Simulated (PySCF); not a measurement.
**Geometry relaxation of Si2H4SF2**

The run: geometry relaxation of Si2H4SF2, SMILES F[SiH2]S[SiH2]F. Method and program: PBE0-D3(BJ)/def2-SVP geometry optimisation, gas phase (PySCF 2.14.0).

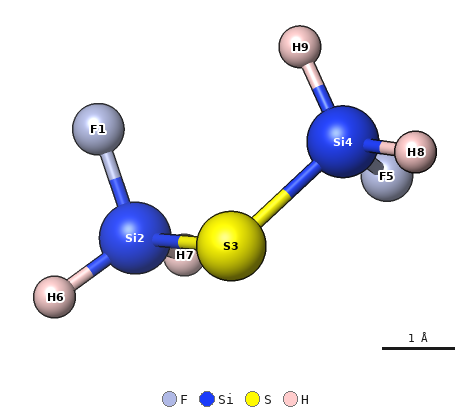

**Figure 1.** The starting structure (ball-and-stick view, seen at a tilt; atoms are numbered from 1 in the order of the input). Bond lengths as drawn: F–Si 1.60 to 1.61 Å, H–Si 1.43 to 1.47 Å and S–Si 2.13 to 2.18 Å.

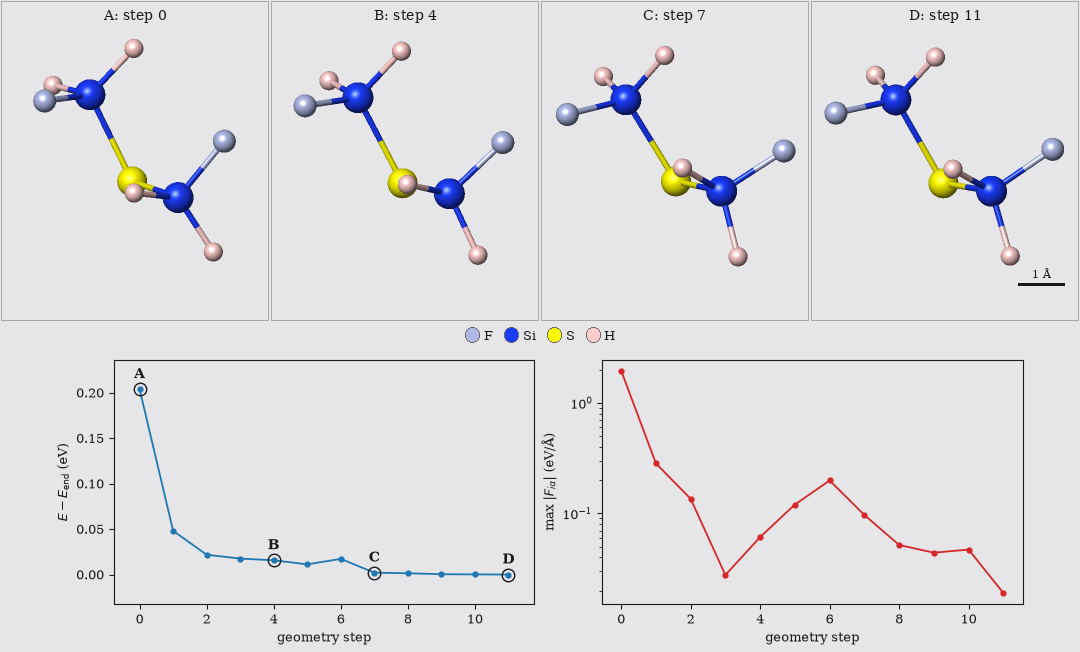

**Figure 2.** Frames of the relaxation (ball-and-stick view, seen at a tilt) above the curves, on which the letters mark them (steps are counted from 0).

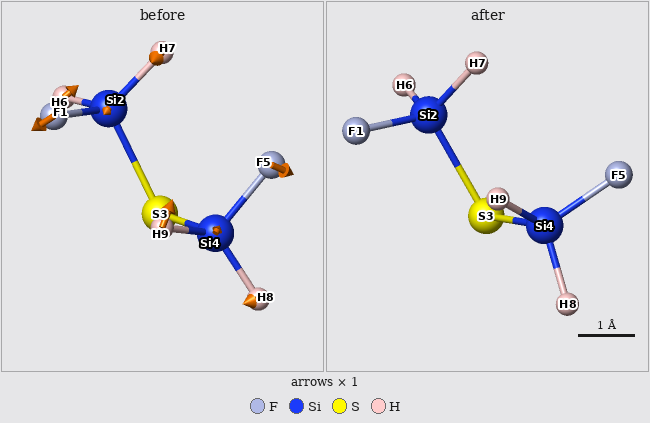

**Figure 3.** Before (left) and after (right) the relaxation, at one scale (ball-and-stick view, seen at a tilt). The orange arrows give the displacements, at true length. Over 11 geometry steps the energy falls by 0.204 eV. The largest force component goes from 2 to 0.019 eV/Å. The largest move after the best rigid fit is that of H9, 0.56 Å. By element the largest moves are H 0.56 Å, F 0.55 Å, Si 0.18 Å, S 0.06 Å. Among the contacts that change: Si4–H8 1.426 → 1.483 Å, S3–Si4 2.184 → 2.135 Å, Si2–H6 1.436 → 1.483 Å, Si2–H7 1.448 → 1.485 Å. Among the angles that change: H8–Si4–H9 120.2° → 113.5°, H6–Si2–H7 119.4° → 113.5°, Si2–S3–Si4 103.4° → 98.3°. (Atoms are counted from 1 in the order of the input.)

These pictures come from the run below.

**The input**
```
{"job": {"xc": "PBE0", "basis": "def2-SVP", "d3": "d3bj", "grid": 1, "shake": 0.01, "kind": "geom"}, "charge": 0, "multiplicity": 1}
F     -1.768250     0.682910     1.087310
Si    -1.649880    -0.170360    -0.261550
S      0.065730    -1.412530    -0.062900
Si     1.689940     0.014650     0.245810
F      1.687860     0.983130    -1.038320
H     -2.769570    -1.068070    -0.307210
H     -1.480590     0.810480    -1.313210
H      2.892950    -0.751520     0.227860
H      1.389610     0.894140     1.388470
```

The first line tells a small driver script what to run in PySCF; the rest is the geometry in Å.

Command:
```bash
OMP_NUM_THREADS=1 python <driver script> task.json out
```

**Output**
```
step   0  E = -1178.38865738  max force = 0.038177
step   1  E = -1178.39438182  max force = 0.005524
step   2  E = -1178.39535022  max force = 0.002637
step   3  E = -1178.39550364  max force = 0.000540
step   4  E = -1178.39557361  max force = 0.001189
step   5  E = -1178.39573850  max force = 0.002341
step   6  E = -1178.39551641  max force = 0.003864
step   7  E = -1178.39607307  max force = 0.001883
step   8  E = -1178.39609762  max force = 0.001006
step   9  E = -1178.39613536  max force = 0.000857
step  10  E = -1178.39614393  max force = 0.000916
step  11  E = -1178.39614991  max force = 0.000369
optimisation converged
```

**Trajectory as extended XYZ (Å, eV, eV/Å), 12 frames, from step=0 to step=11**
```
9
Properties=species:S:1:pos:R:3:forces:R:3 step=0 energy=-32065.58864
F    -1.7683    0.6829    1.0873   -0.1870   0.6042   0.8156
Si   -1.6499   -0.1704   -0.2616    1.0817  -0.0746   0.3552
S     0.0657   -1.4125   -0.0629    0.6247  -0.0827   0.0868
Si    1.6899    0.0146    0.2458   -1.9631   0.0179  -0.3193
F     1.6879    0.9831   -1.0383    0.1551   0.4215  -0.4845
H    -2.7696   -1.0681   -0.3072   -0.7943  -0.5812  -0.3094
H    -1.4806    0.8105   -1.3132   -0.1016   0.3440  -0.6985
H     2.8929   -0.7515    0.2279    1.0062  -0.6207   0.2401
H     1.3896    0.8941    1.3885    0.1783  -0.0283   0.3140
9
Properties=species:S:1:pos:R:3:forces:R:3 step=1 energy=-32065.74441
F    -1.7125    0.7406    1.3579    0.0487  -0.1479  -0.1276
Si   -1.6064   -0.1515    0.0019   -0.1472  -0.0500  -0.0427
S     0.0812   -1.4670    0.0573   -0.0516   0.2572  -0.1156
Si    1.6206    0.0167   -0.0153    0.2841  -0.1743   0.2430
F     1.5495    0.9502   -1.3419   -0.0779  -0.1354   0.0636
H    -2.7870   -1.0394   -0.1259   -0.0445   0.0011   0.1152
H    -1.5194    0.7909   -1.1393    0.0791   0.0739   0.0326
H     2.8878   -0.7552   -0.0011    0.0190   0.0089  -0.1332
H     1.5441    0.8973    1.1723   -0.1098   0.1665  -0.0352
9
Properties=species:S:1:pos:R:3:forces:R:3 step=2 energy=-32065.77076
F    -1.7171    0.6896    1.3779    0.0046  -0.0271  -0.0009
Si   -1.6217   -0.1531   -0.0055   -0.0313   0.0077  -0.0190
S     0.0772   -1.4524    0.0314   -0.0028   0.0606  -0.0548
Si    1.6399    0.0073   -0.0036    0.0760  -0.0293   0.1356
F     1.5802    0.8954   -1.3584   -0.0182  -0.0186  -0.0452
H    -2.8103   -1.0331   -0.1305    0.0123  -0.0049   0.0284
H    -1.5217    0.8372   -1.1061    0.0238   0.0063   0.0073
H     2.9118   -0.7574    0.0226   -0.0253  -0.0108  -0.0201
H     1.5195    0.9490    1.1381   -0.0391   0.0161  -0.0313
9
Properties=species:S:1:pos:R:3:forces:R:3 step=3 energy=-32065.77493
F    -1.7186    0.6492    1.4052   -0.0131   0.0217   0.0222
Si   -1.6248   -0.1477   -0.0043    0.0147  -0.0066   0.0223
S     0.0753   -1.4438    0.0047    0.0006  -0.0243  -0.0220
Si    1.6445    0.0061   -0.0036   -0.0102  -0.0012   0.0051
F     1.6181    0.8521   -1.3869    0.0124   0.0154  -0.0277
H    -2.8109   -1.0282   -0.1426    0.0049   0.0021  -0.0119
H    -1.5187    0.8756   -1.0737    0.0023  -0.0008  -0.0008
H     2.9102   -0.7640    0.0651   -0.0051  -0.0031   0.0212
H     1.4829    0.9834    1.1020   -0.0066  -0.0033  -0.0082
9
Properties=species:S:1:pos:R:3:forces:R:3 step=4 energy=-32065.77684
F    -1.7223    0.6131    1.4347   -0.0175   0.0199   0.0166
Si   -1.6241   -0.1440    0.0032    0.0303  -0.0073   0.0399
S     0.0733   -1.4425   -0.0195    0.0015  -0.0421  -0.0017
Si    1.6438    0.0049   -0.0113   -0.0388   0.0116  -0.0611
F     1.6588    0.8143   -1.4175    0.0178   0.0134  -0.0032
H    -2.8104   -1.0192   -0.1611    0.0000   0.0066  -0.0205
H    -1.5094    0.9090   -1.0361   -0.0027  -0.0002  -0.0043
H     2.9048   -0.7650    0.1132    0.0052   0.0045   0.0276
H     1.4435    1.0119    1.0603    0.0041  -0.0064   0.0067
9
Properties=species:S:1:pos:R:3:forces:R:3 step=5 energy=-32065.78132
F    -1.7358    0.5265    1.5036   -0.0210  -0.0107  -0.0128
Si   -1.6164   -0.1404    0.0285    0.0326   0.0017   0.0429
S     0.0713   -1.4476   -0.0620   -0.0045  -0.0370   0.0331
Si    1.6356    0.0052   -0.0377   -0.0498   0.0214  -0.1204
F     1.7389    0.7324   -1.4861    0.0343  -0.0108   0.0288
H    -2.8064   -0.9922   -0.2095   -0.0104   0.0120  -0.0147
H    -1.4728    0.9755   -0.9399   -0.0075   0.0039   0.0015
H     2.8872   -0.7484    0.2136    0.0164   0.0230   0.0164
H     1.3564    1.0717    0.9555    0.0100  -0.0035   0.0253
9
Properties=species:S:1:pos:R:3:forces:R:3 step=6 energy=-32065.77528
F    -1.8024    0.2380    1.6750    0.0717  -0.0578  -0.0966
Si   -1.5920   -0.1390    0.1082   -0.0269   0.0293  -0.0032
S     0.0643   -1.4578   -0.1716   -0.0399   0.0377   0.0764
Si    1.6086    0.0144   -0.1227    0.0210  -0.0075  -0.1987
F     2.0013    0.4713   -1.6342   -0.0237  -0.0670   0.1784
H    -2.7906   -0.8749   -0.3560   -0.0462   0.0073  -0.0010
H    -1.3478    1.1371   -0.6132   -0.0473  -0.0139  -0.0002
H     2.7850   -0.6374    0.4992    0.0584   0.0697  -0.0229
H     1.1316    1.2308    0.5811    0.0328   0.0022   0.0677
9
Properties=species:S:1:pos:R:3:forces:R:3 step=7 energy=-32065.79043
F    -1.7651    0.3805    1.5978   -0.0036  -0.0322  -0.0482
Si   -1.6076   -0.1410    0.0683    0.0120   0.0118   0.0166
S     0.0677   -1.4537   -0.1175    0.0026   0.0056   0.0445
Si    1.6237    0.0092   -0.0827   -0.0263   0.0093  -0.0968
F     1.8743    0.6016   -1.5739    0.0099  -0.0361   0.0630
H    -2.8052   -0.9405   -0.2847   -0.0086   0.0074   0.0004
H    -1.4224    1.0628   -0.7812   -0.0065   0.0080  -0.0009
H     2.8517   -0.6922    0.3615    0.0178   0.0223  -0.0062
H     1.2409    1.1560    0.7783    0.0027   0.0038   0.0278
9
Properties=species:S:1:pos:R:3:forces:R:3 step=8 energy=-32065.79110
F    -1.7731    0.3855    1.5895   -0.0040  -0.0213  -0.0290
Si   -1.6067   -0.1415    0.0635    0.0005   0.0098   0.0054
S     0.0693   -1.4556   -0.1048    0.0001   0.0024   0.0339
Si    1.6232    0.0089   -0.0782   -0.0093   0.0075  -0.0518
F     1.8652    0.6038   -1.5687    0.0074  -0.0186   0.0303
H    -2.8032   -0.9416   -0.2922   -0.0068   0.0033  -0.0022
H    -1.4194    1.0593   -0.7903    0.0015   0.0014   0.0018
H     2.8572   -0.6882    0.3563    0.0110   0.0116  -0.0024
H     1.2455    1.1520    0.7907   -0.0004   0.0039   0.0141
9
Properties=species:S:1:pos:R:3:forces:R:3 step=9 energy=-32065.79212
F    -1.8120    0.3779    1.5748   -0.0014   0.0050   0.0123
Si   -1.6052   -0.1432    0.0532   -0.0147  -0.0024  -0.0201
S     0.0733   -1.4595   -0.0681    0.0005  -0.0033   0.0068
Si    1.6224    0.0096   -0.0674    0.0178  -0.0027   0.0441
F     1.8568    0.5898   -1.5625   -0.0047   0.0194  -0.0345
H    -2.7954   -0.9375   -0.3358    0.0014  -0.0030  -0.0038
H    -1.3962    1.0599   -0.7930    0.0130  -0.0071   0.0027
H     2.8671   -0.6703    0.3648   -0.0066  -0.0117   0.0047
H     1.2471    1.1559    0.7999   -0.0053   0.0057  -0.0121
9
Properties=species:S:1:pos:R:3:forces:R:3 step=10 energy=-32065.79236
F    -1.8311    0.3754    1.5666   -0.0029   0.0109   0.0176
Si   -1.6045   -0.1446    0.0477   -0.0090  -0.0049  -0.0198
S     0.0755   -1.4609   -0.0490    0.0029  -0.0079  -0.0013
Si    1.6222    0.0108   -0.0604    0.0130  -0.0020   0.0471
F     1.8486    0.5862   -1.5586   -0.0028   0.0189  -0.0333
H    -2.7904   -0.9369   -0.3584    0.0026  -0.0018  -0.0022
H    -1.3807    1.0582   -0.7949    0.0091  -0.0054   0.0005
H     2.8700   -0.6655    0.3688   -0.0092  -0.0118   0.0048
H     1.2485    1.1598    0.8041   -0.0037   0.0040  -0.0133
9
Properties=species:S:1:pos:R:3:forces:R:3 step=11 energy=-32065.79252
F    -1.8496    0.3737    1.5575   -0.0023   0.0094   0.0086
Si   -1.6036   -0.1461    0.0412    0.0010  -0.0033  -0.0069
S     0.0775   -1.4625   -0.0318    0.0029  -0.0056  -0.0049
Si    1.6217    0.0123   -0.0520    0.0006  -0.0003   0.0190
F     1.8429    0.5832   -1.5536    0.0001   0.0057  -0.0106
H    -2.7851   -0.9363   -0.3817    0.0017   0.0002  -0.0008
H    -1.3633    1.0560   -0.7973    0.0014  -0.0020  -0.0035
H     2.8695   -0.6636    0.3774   -0.0041  -0.0051   0.0046
H     1.2479    1.1658    0.8061   -0.0013   0.0012  -0.0055
```

**Results in brief**

- outcome: converged
- total energy: −1178.396150 hartree
- dipole moment: 0.17 D
- point group: C2
- hardware: 1 CPU thread, shared host
- wall time: 45 s
- peak memory: 0.42 GiB

Hardware used: one thread of Arm Neoverse V1. The machine was shared with other jobs.
